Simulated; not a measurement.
# Li: structure types compared

Which of 2 starting structures gives the lowest energy for Li? Each is relaxed alike.

Method: DFT PBEsol, scalar-relativistic, plane waves, PAW.

## Step 1: Starting point

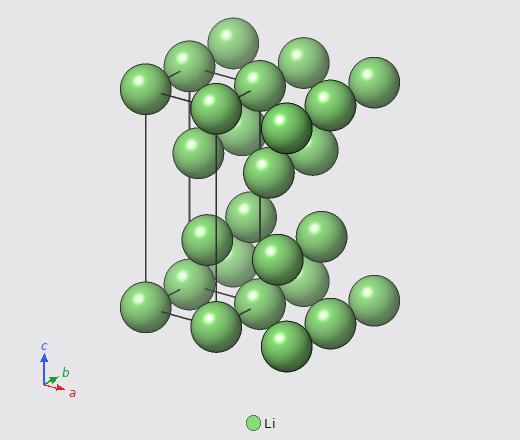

Start, viewed slightly off an axis; lithium green. 2×2×1 cells are drawn. Atoms on the faces are drawn again on the opposite ones. The cell drawn here is the conventional one.

Structure file:

```
CELL_PARAMETERS angstrom
1.63620 0.94466 2.11287
-1.63620 0.94466 2.11287
0.00000 -1.88932 2.11287
ATOMIC_POSITIONS crystal
Li 0.00000 0.00000 0.00000
```

This is candidate A: alpha-mercury type (R-3m, No. 166).

## Step 2: Probe: one point at the start (candidate A)

Input file input.yaml:

```yaml
crystal:
  lattice:
    - [1.6361960882, 0.944658252, 2.1128676874]
    - [-1.6361960882, 0.944658252, 2.1128676874]
    - [0.0, -1.8893165039, 2.1128676874]
  atoms:
    - { symbol: Li, position: [0.0, 0.0, 0.0] }
basis:
  ecutwfc: 420
kpoints:
  mp_grid: { grid: [9, 9, 9] }
hamiltonian:
  xc: pbesol
scf:
  occupations: { method: gaussian, width: 0.1 }
  lower_state_search: "off"
output:
  forces: true
  stress: true
  eigenvalues: true
```

Standard output, shortened:

```text
[...]
SCF converged after 6 iterations
Free energy (F): -202.961657 eV
[...]
E sigma→0 (E₀):  -202.960054 eV
Entropy (-TS):   -0.003206 eV (-3.206 meV/atom)
Fermi energy:    1.035784 eV
[...]
--- Forces (eV/Å), atoms counted from 1 ---
  atom   1  Li     0.00000000     0.00000000     0.00000000
[...]
--- Stress (GPa, compression-positive) ---
       -0.663191      -0.000000      -0.000000
        0.000000      -0.663191       0.000000
        0.000000       0.000000       2.649855
  P = ⅓ Tr σ = 0.4412 GPa (4.412 kbar)
--- Band table (eV; the first three rows and the last of 85) ---
  k-point 0: bands = ["-44.8431", "-2.4665", "14.3850", "14.3850", "15.9364", "17.5858"]
[...]
```

Wall time 0.62 s (1 thread of an Arm CPU, shared host); peak memory 0.24 GiB.

From the probe: pressure 0.4 GPa, largest force 0.00 eV/Å, gap on this mesh none (metal). By this gap the next run takes a mesh of 21×21×21.

## Step 3: The relaxation (candidate A)

Edit input.yaml of step 2 so:

```diff
@@ -10,3 +10,3 @@
 kpoints:
-  mp_grid: { grid: [9, 9, 9] }
+  mp_grid: { grid: [21, 21, 21] }
 hamiltonian:
@@ -15,3 +15,2 @@
   occupations: { method: gaussian, width: 0.1 }
-  lower_state_search: "off"
 output:
@@ -20 +19,6 @@
   eigenvalues: true
+relax:
+  adjacent_minimum: "off"
+  f_tol: 0.01
+  max_steps: 80
+  cell: { stress_tol: 0.05 }
```

Standard output:

```text
Warning: RAYON_NUM_THREADS=1 ignored (pool sized by the plan → 1); use --threads N
Engine: dft, aarch64-unknown-linux-gnu
Pseudopotentials: kind: paw
Pseudopotential: Li, paw, valence charge 3, recommended cutoff 420 eV (normal), Li.paw
Functional definition: PBEsol
  exchange = pbesol_x
  correlation = pbesol_c
Crystal: 1 atoms, lattice volume = 19.594 Å³
Basis set: ecut = 420 eV, 379 PW (Γ), exchange–correlation on 40×40×40 points (8 copies of the dense FFT grid, shifted against one another)
Bands: 6, of which v1, the nominal top of the filled ones, is band 2 counted from 1 (1 counted from 0)
Symmetry: 12 space group operations
Space group: R-3m (ITA 166), of the structure as read, at distance tolerance 2.7e-5 Å
k-points: 891 of 9261
Non-local potential: Li, projectors of the file, l = 0: 3, l = 1: 2, l = 2: 1
PAW form: soft (Blöchl's): semilocal exchange-correlation on the pseudo side does not see the compensation charge
PAW one-centre angular grid: Li, 110 points (default); XC on 64 Gauss nodes
Initial density: superposition of atomic densities (neutral atoms: chi_scale 0, normalization atom), corrected by the library's trained network
Initial wavefunctions: pseudopotential atomic-orbital guess
Functional: x = pbesol(κ = 0.804, μ = 0.12345679012345678), c = pbesol(β = 0.046)
SCF iter   1: F=—  HF=-202.964136 eV  |F-HF|=—  |Δ(HF+E_count)|=         —  Δρ=1.53e-3  dr2=1.46e-4  ethr=1.77e-3  ⟨swp⟩=4.1  Hψ=40835  notcnv=0
preconditioner: auto → none  [metal: Δε(μ)=0.014 eV  Ē_g=10.764 eV  σ=0.100 eV  W_gap=0.08  n_scr=0 (ndim 8)  ℏωp=8.4 eV  f_vac=0.000  D(μ)=0.49/eV (n_scr^D=0)]
SCF iter   2: F=—  HF=-202.963631 eV  |F-HF|=—  |Δ(HF+E_count)|=   5.04e-4  Δρ=5.88e-4  dr2=2.10e-5  ethr=4.87e-6  ⟨swp⟩=2.3  Hψ=13648  notcnv=0
SCF iter   3: F=—  HF=-202.963546 eV  |F-HF|=—  |Δ(HF+E_count)|=   8.54e-5  Δρ=2.31e-5  dr2=6.15e-8  ethr=7.00e-7  ⟨swp⟩=2.0  Hψ=6377  notcnv=0
iter 4 did not close the SCF: its close was put off for the readings that it lacked (scf_convergence_deferred on its scf_iter line)
SCF iter   4: F=-202.963550 eV  HF=-202.963550 eV  |F-HF|=1.06e-9  |Δ(HF+E_count)|=   4.04e-6  Δρ=2.23e-6  dr2=6.08e-10  ethr=2.05e-9  ⟨swp⟩=2.5  Hψ=6405  notcnv=0
iter 5 did not close the SCF: its close was put off for the readings that it lacked (scf_convergence_deferred on its scf_iter line)
SCF iter   5: F=-202.963550 eV  HF=-202.963550 eV  |F-HF|=3.98e-13  |Δ(HF+E_count)|=   1.12e-9  Δρ=4.06e-8  dr2=1.36e-13  ethr=2.03e-11  ⟨swp⟩=2.0  Hψ=6369  notcnv=0
SCF iter   6: F=-202.963550 eV  HF=-202.963550 eV  |F-HF|=5.68e-14  |Δ(HF+E_count)|=  2.56e-13  Δρ=2.95e-9  dr2=7.33e-16  ethr=1.00e-12  ⟨swp⟩=1.8  Hψ=16416  notcnv=0
SCF 1 converged in 6 iterations: F = -202.963550 eV  dr2 = 7.33e-16
relax step   1: F+E_penalty+E_count = -202.96354992 eV  Δ(F+E_penalty+E_count) = +0.000e0 eV  max|allowed force component| = 0.000e0 eV/Å  Δτ_max = 0.0000 Å  P = +0.410 GPa  Ω = 19.594 Å³  (6 SCF iters, dr2 threshold 1.00e-7 eV, accepted)
Crystal: 1 atoms, lattice volume = 19.797 Å³
Initial density: handed on by an earlier stage of this run
Initial wavefunctions: those handed on with the density
iter 1 solved again at ethr=3.98e-7 eV; its pass at ethr=3.10e-3 eV (dr2=1.19e-5 eV) is discarded
SCF iter   1: F=—  HF=-202.974484 eV  |F-HF|=—  |Δ(HF+E_count)|=         —  Δρ=2.35e-4  dr2=1.39e-5  ethr=3.98e-7  ⟨swp⟩=2.4  Hψ=58937  notcnv=0
preconditioner: auto → none  [metal: Δε(μ)=0.006 eV  Ē_g=10.693 eV  σ=0.100 eV  W_gap=0.03  n_scr=0 (ndim 8)  ℏωp=8.3 eV  f_vac=0.000  D(μ)=0.52/eV (n_scr^D=0)]
SCF iter   2: F=—  HF=-202.974487 eV  |F-HF|=—  |Δ(HF+E_count)|=   3.28e-6  Δρ=1.19e-4  dr2=3.56e-6  ethr=3.98e-7  ⟨swp⟩=1.0  Hψ=5346  notcnv=0
SCF iter   3: F=-202.974487 eV  HF=-202.974487 eV  |F-HF|=5.10e-11  |Δ(HF+E_count)|=   1.51e-7  Δρ=2.59e-6  dr2=8.03e-10  ethr=3.33e-9  ⟨swp⟩=3.0  Hψ=16108  notcnv=0
SCF 2 converged in 3 iterations: F = -202.974487 eV  dr2 = 8.03e-10
relax step   2: F+E_penalty+E_count = -202.97448747 eV  Δ(F+E_penalty+E_count) = -1.094e-2 eV  max|allowed force component| = 0.000e0 eV/Å  Δτ_max = 0.0000 Å  P = +0.260 GPa  Ω = 19.797 Å³  energy of the carried Pulay correction = -5.606e-6 eV  (3 SCF iters, dr2 threshold 1.00e-7 eV, accepted)
Crystal: 1 atoms, lattice volume = 19.925 Å³
Basis set: ecut = 420 eV, 391 PW (Γ), exchange–correlation on 40×40×40 points (8 copies of the dense FFT grid, shifted against one another)
iter 1 solved again at ethr=1.11e-6 eV; its pass at ethr=3.10e-3 eV (dr2=3.33e-5 eV) is discarded
SCF iter   1: F=—  HF=-202.988666 eV  |F-HF|=—  |Δ(HF+E_count)|=         —  Δρ=3.68e-4  dr2=3.32e-5  ethr=1.11e-6  ⟨swp⟩=1.9  Hψ=62108  notcnv=0
preconditioner: auto → none  [metal: Δε(μ)=0.010 eV  Ē_g=10.654 eV  σ=0.100 eV  W_gap=0.05  n_scr=0 (ndim 8)  ℏωp=8.3 eV  f_vac=0.000  D(μ)=0.47/eV (n_scr^D=0)]
SCF iter   2: F=—  HF=-202.988673 eV  |F-HF|=—  |Δ(HF+E_count)|=   7.17e-6  Δρ=1.89e-4  dr2=8.79e-6  ethr=1.11e-6  ⟨swp⟩=1.0  Hψ=5346  notcnv=0
SCF iter   3: F=-202.988675 eV  HF=-202.988675 eV  |F-HF|=7.78e-11  |Δ(HF+E_count)|=   2.01e-6  Δρ=2.66e-6  dr2=1.03e-9  ethr=3.33e-9  ⟨swp⟩=3.5  Hψ=16689  notcnv=0
SCF 3 converged in 3 iterations: F = -202.988675 eV  dr2 = 1.03e-9
relax step   3: F+E_penalty+E_count = -202.98867498 eV  Δ(F+E_penalty+E_count) = -1.419e-2 eV  max|allowed force component| = 0.000e0 eV/Å  Δτ_max = 0.0000 Å  P = +0.163 GPa  Ω = 19.925 Å³  energy of the carried Pulay correction = -9.998e-6 eV  (3 SCF iters, dr2 threshold 1.00e-7 eV, accepted)
Crystal: 1 atoms, lattice volume = 19.902 Å³
iter 1 solved again at ethr=1.25e-6 eV; its pass at ethr=3.10e-3 eV (dr2=3.75e-5 eV) is discarded
SCF iter   1: F=—  HF=-202.997814 eV  |F-HF|=—  |Δ(HF+E_count)|=         —  Δρ=3.89e-4  dr2=3.73e-5  ethr=1.25e-6  ⟨swp⟩=2.1  Hψ=63758  notcnv=0
preconditioner: auto → none  [metal: Δε(μ)=0.010 eV  Ē_g=10.655 eV  σ=0.100 eV  W_gap=0.06  n_scr=0 (ndim 8)  ℏωp=8.3 eV  f_vac=0.000  D(μ)=0.51/eV (n_scr^D=0)]
SCF iter   2: F=—  HF=-202.997819 eV  |F-HF|=—  |Δ(HF+E_count)|=   5.55e-6  Δρ=2.00e-4  dr2=1.00e-5  ethr=1.24e-6  ⟨swp⟩=1.0  Hψ=5346  notcnv=0
SCF iter   3: F=-202.997822 eV  HF=-202.997822 eV  |F-HF|=1.39e-10  |Δ(HF+E_count)|=   2.65e-6  Δρ=2.07e-6  dr2=5.58e-10  ethr=3.33e-9  ⟨swp⟩=4.3  Hψ=23903  notcnv=0
SCF 4 converged in 3 iterations: F = -202.997822 eV  dr2 = 5.58e-10
relax step   4: F+E_penalty+E_count = -202.99782209 eV  Δ(F+E_penalty+E_count) = -9.147e-3 eV  max|allowed force component| = 0.000e0 eV/Å  Δτ_max = 0.0000 Å  P = +0.188 GPa  Ω = 19.902 Å³  energy of the carried Pulay correction = -1.105e-5 eV  (3 SCF iters, dr2 threshold 1.00e-7 eV, accepted)
Crystal: 1 atoms, lattice volume = 20.096 Å³
Basis set: ecut = 420 eV, 399 PW (Γ), exchange–correlation on 40×40×40 points (8 copies of the dense FFT grid, shifted against one another)
iter 1 solved again at ethr=7.68e-7 eV; its pass at ethr=3.10e-3 eV (dr2=2.30e-5 eV) is discarded
SCF iter   1: F=—  HF=-202.999974 eV  |F-HF|=—  |Δ(HF+E_count)|=         —  Δρ=3.05e-4  dr2=2.44e-5  ethr=7.68e-7  ⟨swp⟩=2.2  Hψ=62123  notcnv=0
preconditioner: auto → none  [metal: Δε(μ)=0.000 eV  Ē_g=10.590 eV  σ=0.100 eV  W_gap=0.00  n_scr=0 (ndim 8)  ℏωp=8.3 eV  f_vac=0.000  D(μ)=0.56/eV (n_scr^D=0)]
SCF iter   2: F=—  HF=-202.999974 eV  |F-HF|=—  |Δ(HF+E_count)|=   3.69e-7  Δρ=1.57e-4  dr2=6.51e-6  ethr=7.68e-7  ⟨swp⟩=1.0  Hψ=5346  notcnv=0
SCF iter   3: F=-202.999975 eV  HF=-202.999975 eV  |F-HF|=2.72e-10  |Δ(HF+E_count)|=   1.02e-6  Δρ=2.18e-6  dr2=4.87e-10  ethr=3.33e-9  ⟨swp⟩=4.1  Hψ=25228  notcnv=0
SCF 5 converged in 3 iterations: F = -202.999975 eV  dr2 = 4.87e-10
relax step   5: F+E_penalty+E_count = -202.99997460 eV  Δ(F+E_penalty+E_count) = -2.153e-3 eV  max|allowed force component| = 0.000e0 eV/Å  Δτ_max = 0.0000 Å  P = +0.063 GPa  Ω = 20.096 Å³  energy of the carried Pulay correction = -1.635e-5 eV  (3 SCF iters, dr2 threshold 1.00e-7 eV, accepted)
Crystal: 1 atoms, lattice volume = 20.179 Å³
iter 1 solved again at ethr=3.02e-7 eV; its pass at ethr=3.10e-3 eV (dr2=9.07e-6 eV) is discarded
SCF iter   1: F=—  HF=-203.000227 eV  |F-HF|=—  |Δ(HF+E_count)|=         —  Δρ=1.67e-4  dr2=7.46e-6  ethr=3.02e-7  ⟨swp⟩=3.0  Hψ=59929  notcnv=0
preconditioner: auto → none  [metal: Δε(μ)=0.005 eV  Ē_g=10.562 eV  σ=0.100 eV  W_gap=0.03  n_scr=0 (ndim 8)  ℏωp=8.3 eV  f_vac=0.000  D(μ)=0.57/eV (n_scr^D=0)]
SCF iter   2: F=—  HF=-203.000225 eV  |F-HF|=—  |Δ(HF+E_count)|=   2.03e-6  Δρ=8.64e-5  dr2=2.00e-6  ethr=2.49e-7  ⟨swp⟩=1.0  Hψ=5346  notcnv=0
SCF iter   3: F=-203.000225 eV  HF=-203.000225 eV  |F-HF|=1.57e-11  |Δ(HF+E_count)|=   3.47e-7  Δρ=7.38e-7  dr2=4.60e-11  ethr=3.33e-9  ⟨swp⟩=3.8  Hψ=24965  notcnv=0
SCF 6 converged in 3 iterations: F = -203.000225 eV  dr2 = 4.60e-11
relax step   6: F+E_penalty+E_count = -203.00022516 eV  Δ(F+E_penalty+E_count) = -2.506e-4 eV  max|allowed force component| = 0.000e0 eV/Å  Δτ_max = 0.0000 Å  P = +0.005 GPa  Ω = 20.179 Å³  energy of the carried Pulay correction = -1.863e-5 eV  (3 SCF iters, dr2 threshold 1.00e-7 eV, accepted)
Crystal: 1 atoms, lattice volume = 20.189 Å³
Basis set: ecut = 420 eV, 411 PW (Γ), exchange–correlation on 40×40×40 points (8 copies of the dense FFT grid, shifted against one another)
iter 1 solved again at ethr=1.07e-8 eV; its pass at ethr=3.10e-3 eV (dr2=3.21e-7 eV) is discarded
SCF iter   1: F=—  HF=-203.000234 eV  |F-HF|=—  |Δ(HF+E_count)|=         —  Δρ=3.15e-5  dr2=2.67e-7  ethr=1.07e-8  ⟨swp⟩=2.9  Hψ=57666  notcnv=0
preconditioner: auto → none  [metal: Δε(μ)=0.001 eV  Ē_g=10.560 eV  σ=0.100 eV  W_gap=0.00  n_scr=0 (ndim 8)  ℏωp=8.3 eV  f_vac=0.000  D(μ)=0.57/eV (n_scr^D=0)]
SCF iter   2: F=—  HF=-203.000231 eV  |F-HF|=—  |Δ(HF+E_count)|=   2.88e-6  Δρ=1.63e-5  dr2=7.19e-8  ethr=8.91e-9  ⟨swp⟩=1.0  Hψ=5354  notcnv=0
SCF iter   3: F=—  HF=-203.000231 eV  |F-HF|=—  |Δ(HF+E_count)|=   1.38e-8  Δρ=2.98e-7  dr2=9.40e-12  ethr=1.00e-12  ⟨swp⟩=5.2  Hψ=24083  notcnv=0
SCF iter   4: F=-203.000231 eV  HF=-203.000231 eV  |F-HF|=2.84e-14  |Δ(HF+E_count)|=  6.31e-12  Δρ=1.12e-7  dr2=1.37e-12  ethr=1.00e-12  ⟨swp⟩=4.0  Hψ=12237  notcnv=0
SCF 7 converged in 4 iterations: F = -203.000231 eV  dr2 = 1.37e-12
relax step   7: F+E_penalty+E_count = -203.00023085 eV  Δ(F+E_penalty+E_count) = -5.688e-6 eV  max|allowed force component| = 0.000e0 eV/Å  Δτ_max = 0.0000 Å  P = -0.002 GPa  Ω = 20.189 Å³  energy of the carried Pulay correction = -1.891e-5 eV  (4 SCF iters, accepted)
Basis set: ecut = 420 eV, 411 PW (Γ), exchange–correlation on 48×48×48 points (8 copies of the dense FFT grid, shifted against one another)
Initial wavefunctions: pseudopotential atomic-orbital guess (no wavefunctions were taken with the density)
iter 1 solved again at ethr=4.01e-8 eV; its pass at ethr=3.10e-3 eV (dr2=1.20e-6 eV) is discarded
SCF iter   1: F=—  HF=-203.000381 eV  |F-HF|=—  |Δ(HF+E_count)|=         —  Δρ=4.81e-4  dr2=1.20e-6  ethr=4.01e-8  ⟨swp⟩=2.6  Hψ=56337  notcnv=0
preconditioner: auto → none  [metal: Δε(μ)=0.000 eV  Ē_g=10.559 eV  σ=0.100 eV  W_gap=0.00  n_scr=0 (ndim 8)  ℏωp=8.3 eV  f_vac=0.000  D(μ)=0.57/eV (n_scr^D=0)]
SCF iter   2: F=—  HF=-203.000352 eV  |F-HF|=—  |Δ(HF+E_count)|=   2.93e-5  Δρ=2.40e-4  dr2=2.90e-7  ethr=4.01e-8  ⟨swp⟩=2.0  Hψ=6277  notcnv=0
SCF iter   3: F=—  HF=-203.000338 eV  |F-HF|=—  |Δ(HF+E_count)|=   1.40e-5  Δρ=1.08e-5  dr2=5.80e-9  ethr=9.67e-9  ⟨swp⟩=2.0  Hψ=6757  notcnv=0
SCF iter   4: F=—  HF=-203.000338 eV  |F-HF|=—  |Δ(HF+E_count)|=   5.42e-9  Δρ=3.96e-7  dr2=1.39e-11  ethr=1.93e-10  ⟨swp⟩=2.6  Hψ=6752  notcnv=0
SCF iter   5: F=-203.000338 eV  HF=-203.000338 eV  |F-HF|=3.98e-13  |Δ(HF+E_count)|=  3.88e-11  Δρ=4.25e-8  dr2=7.44e-14  ethr=1.00e-12  ⟨swp⟩=4.0  Hψ=12231  notcnv=0
SCF 8 converged in 5 iterations: F = -203.000338 eV  dr2 = 7.44e-14
relax step   8: F+E_penalty+E_count = -203.00033773 eV  Δ(F+E_penalty+E_count) = -1.069e-4 eV  max|allowed force component| = 0.000e0 eV/Å  Δτ_max = 0.0000 Å  P = +0.010 GPa  Ω = 20.189 Å³  stress off target by 3.29e-2 GPa  SCF on the basis re-selected at this cell (its energy is not comparable with the rows above)  (5 SCF iters)
basis re-selected at this cell: Δ(F+E_penalty+E_count) = -1.069e-4 eV, ΔP = +0.012 GPa vs the last step (what re-selecting the basis moved, of the pressure what is left beyond the Pulay correction that the steps carried, after the strain that the cell walked since its last selection, with what the two solves' SCF thresholds leave and, on support functions, any second-order correction that the steps lacked; it is no measure of the basis error at this ecutwfc). The dense FFT grid was sized anew with the basis: this SCF ran on 24×24×24 points, the steps before it on 20×20×20, so part of this shift can come from that change (see relax.cell in the input reference). This SCF's stress stands 3.29e-2 GPa from its target on what of the cell is left free (relax.cell.stress_tol is 5.00e-2 GPa) and its largest allowed force component is 0.00e0 eV/Å (relax.f_tol is 1.00e-2 eV/Å): within both
SCF converged after 5 iterations
Free energy (F): -203.000338 eV
Harris-Foulkes:  -203.000338 eV  (|F-HF|=3.98e-13)
Internal energy: -202.997490 eV  (E = F + TS)
E sigma→0 (E₀):  -202.998914 eV
Entropy (-TS):   -0.002848 eV (-2.848 meV/atom)
Fermi energy:    1.017255 eV
--- Per-component energies (eV) ---
  E_band       = -90.107197
  E_kinetic    = 21.182544
  E_local      = -131.857888  (includes V_loc(G=0)·N_el)
  E_nonlocal   = -33.195131
  E_hartree    = 39.092323
  E_xc         = -9.896422
  E_vxc        = -12.813212  (∫ρ·V_xc dr)
  E_paw        = -19.589848  (= ΣΔE_a)
  E_vpaw       = -11.608162  (= ΣTr[D̂ρ^β])
  E_aug_tail   = 0.000007  (compensation charges beyond the density's cutoff)
  E_ewald      = -68.733075
  E_smearing   = -0.002848  (= −TS)
  E_closure    = -0.000000  (closes the sum)
  Σ components = -203.000338   (vs F -203.000338, Δ=0.00e0)
--- Forces (eV/Å), atoms counted from 1 ---
  atom   1  Li     0.00000000     0.00000000     0.00000000
  max |Σ_I F_I| component: 1.28e-34 eV/Å
--- Stress (GPa, compression-positive) ---
       -0.001268      -0.000000      -0.000000
       -0.000000      -0.001268       0.000000
       -0.000000       0.000000       0.032870
  P = ⅓ Tr σ = 0.0101 GPa (0.101 kbar)
--- Band table (eV; the first three rows and the last of 891) ---
  k-point 0: bands = ["-44.8959", "-2.5355", "15.4734", "15.4734", "15.5205", "19.2604"]
  k-point 1: bands = ["-44.8954", "-2.4949", "14.9945", "15.3731", "15.4145", "18.7483"]
  k-point 2: bands = ["-44.8942", "-2.3732", "13.8031", "15.1245", "15.1640", "18.5213"]
  k-point 890: bands = ["-44.8762", "1.0689", "4.0088", "13.4221", "13.5519", "16.7139"]
--- Relaxed structure (7 steps of the walk, 7 accepted, 1 SCFs on fresh bases) ---
  F+E_penalty+E_count = -203.00033773 eV   max|allowed force component| = 0.000e0 eV/Å   (the final SCF, on the basis selected at the relaxed cell)
  cell:  # Å, volume = 20.1889 Å³
    - [1.529293905139814, 0.8829382478221827, 2.491960061624715]
    - [-1.529293905139814, 0.8829382478221827, 2.491960061624715]
    - [-6.752406166105246e-33, -1.7658764955853943, 2.4919600616456092]
  atoms:
    - { symbol: Li, position: [0.0, 0.0, 0.0] }
```

Run time: 48 s. Hardware: 1 thread of an Arm CPU, shared host; peak memory 0.43 GiB.

Step by step:

```
step  energy from step 1 (eV/cell)  largest force component (eV/Å)  pressure (GPa)  volume (Å³)
   1                        0.0000                          0.0000            0.41        19.59
   2                       -0.0109                          0.0000            0.26        19.80
   3                       -0.0251                          0.0000            0.16        19.93
   4                       -0.0343                          0.0000            0.19        19.90
   5                       -0.0364                          0.0000            0.06        20.10
   6                       -0.0367                          0.0000            0.01        20.18
   7                       -0.0367                          0.0000            0.00        20.19
   8                       -0.0368                          0.0000            0.01        20.19
```

Step 1 is the start. Step 8 repeats the geometry before it on a plane-wave basis chosen anew for that cell, so its energy need not be comparable with the rows above.

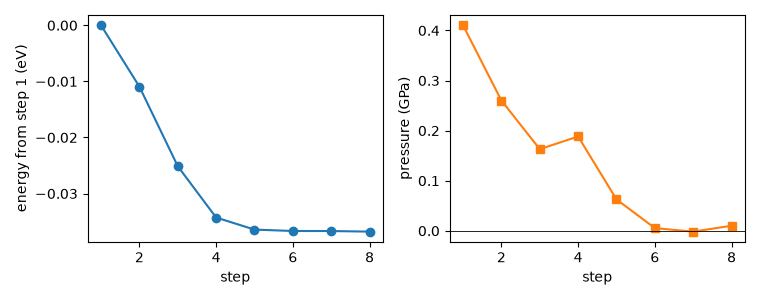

Energy and pressure along the relaxation.

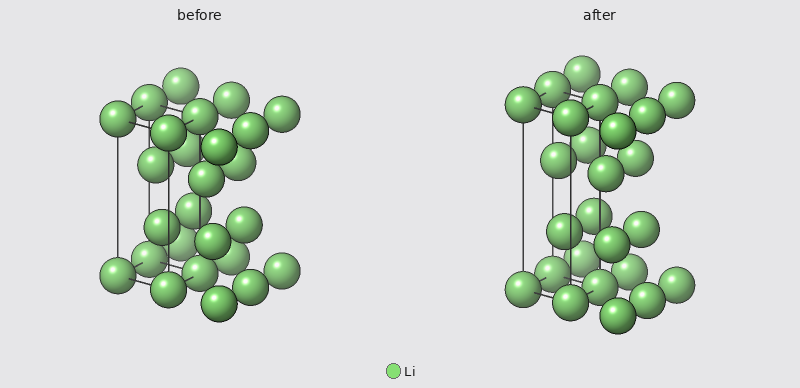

Before and after, at one scale.

Lengths and angles in the start's conventional setting:

|  | before | after | change |
| --- | --- | --- | --- |
| a (Å) | 3.272 | 3.059 | -6.5 % |
| b (Å) | 3.272 | 3.059 | -6.5 % |
| c (Å) | 6.339 | 7.476 | +17.9 % |
| volume (Å³/atom) | 19.59 | 20.19 | +3.0 % |
| shortest distance (Å) | 2.834 | 3.054 | +7.8 % |
| space group (0.01 Å) | R-3m | Fm-3m | changed |

The run keeps the 12 symmetry operations of the start, so it could not have lowered the symmetry.

## Step 4: Stability test: the unmoved cell on a coarse mesh (candidate A)

Input file input.yaml:

```yaml
crystal:
  lattice:
    - [3.0585878103, 1.7658764956, 4.9839201232]
    - [-3.0585878103, 1.7658764956, 4.9839201232]
    - [0.0, -3.5317529912, 4.9839201233]
  atoms:
    - { symbol: Li, position: [0.0, 0.0, 0.0] }
    - { symbol: Li, position: [1.0, 1.0, 0.5] }
    - { symbol: Li, position: [0.0, 0.5, 1.0] }
    - { symbol: Li, position: [1.0, 0.5, 0.5] }
    - { symbol: Li, position: [0.5, 0.0, 1.0] }
    - { symbol: Li, position: [0.5, 1.0, 0.5] }
    - { symbol: Li, position: [0.5, 0.5, 1.0] }
    - { symbol: Li, position: [0.5, 0.5, 0.5] }
basis:
  ecutwfc: 420
kpoints:
  mp_grid: { grid: [6, 6, 6] }
hamiltonian:
  xc: pbesol
scf:
  occupations: { method: gaussian, width: 0.1 }
output:
  forces: true
  stress: true
  eigenvalues: true
```

Standard output, shortened:

```text
[...]
SCF converged after 6 iterations
Free energy (F): -1624.012114 eV
[...]
E sigma→0 (E₀):  -1624.000010 eV
Entropy (-TS):   -0.024209 eV (-3.026 meV/atom)
Fermi energy:    0.957434 eV
[...]
--- Forces (eV/Å), atoms counted from 1 ---
  atom   1  Li    -0.00000000     0.00000000    -0.00000000
  atom   2  Li    -0.00000000     0.00000000    -0.00000000
  atom   3  Li    -0.00000000    -0.00000000    -0.00000000
[...]
--- Stress (GPa, compression-positive) ---
       -0.004044      -0.000000      -0.000000
       -0.000000      -0.004044       0.000000
        0.000000       0.000000       0.045638
  P = ⅓ Tr σ = 0.0125 GPa (0.125 kbar)
--- Band table (eV; the first three rows and the last of 32) ---
  k-point 0: bands = ["-44.8957", "-44.8764", "-44.8764", "-44.8764", "-44.8762", "-44.8702", "-44.8702", "-44.8702", "-2.5355", "1.0129", "1.0129", "1.0129", "1.0285", "2.5694", "2.5694", "2.5694", "3.9619", "3.9619", "3.9619", "3.9848"]
[...]
```

It took 4 s on 1 thread of an Arm CPU, shared host; peak memory 0.37 GiB.

The cell is 8 times the relaxed one, so that distortions of longer period can show.

(Part 1 of 3 ends here.)
